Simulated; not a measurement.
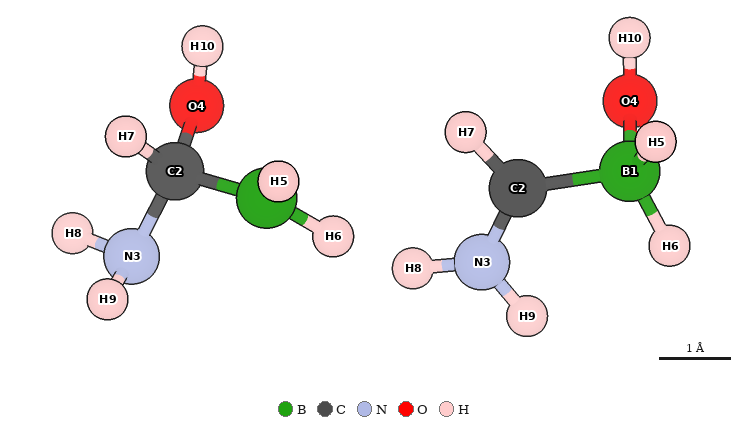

Two geometries of CH6BNO (coarse preliminary run), drawn at one scale. One is the start of a relaxation, the other its converged end. Style: ball-and-stick. Shown at a tilt.

All numbers below come from an electronic-structure code, RKS PBE-D4/def2-SVP. Set-up: force threshold 0.03 eV/Å; at most 200 steps.

### Which geometry has the lower energy?

The right one is the relaxed one. The start comes from a force field. The energy falls by 1.580 eV in 18 accepted moves (20 points after the start). The largest force component goes from 2.7 to 0.024 eV/Å. The line search rejected the trial steps at points 11, 15 of the run, counted from 0. The largest move after the best rigid fit is that of H9, 1.03 Å. By element the largest moves are H 1.03 Å, O 0.94 Å, C 0.58 Å, B 0.51 Å, N 0.40 Å. Some distances before and after: B1–O4 2.454 → 1.501 Å, C2–O4 1.481 → 2.261 Å, C2–N3 1.450 → 1.313 Å, B1–C2 1.530 → 1.605 Å. New bonds form: B1–O4 (2.45 → 1.50 Å). Bonds break: C2–O4 (1.48 → 2.26 Å). Bond angles that change, for instance: C2–N3–H8 106.0° → 125.0°, C2–B1–H6 124.0° → 107.7°, B1–C2–N3 108.7° → 122.2°.

Timing: the run behind this (10 atoms in its input) took 23 s of wall time on 2 threads of AMD EPYC 7B13. The command was `dft run in.yaml --threads 2 --pin off --events-out ev --progress --plain --max-ram 4352MiB`. The host was shared, and the program was a development build.
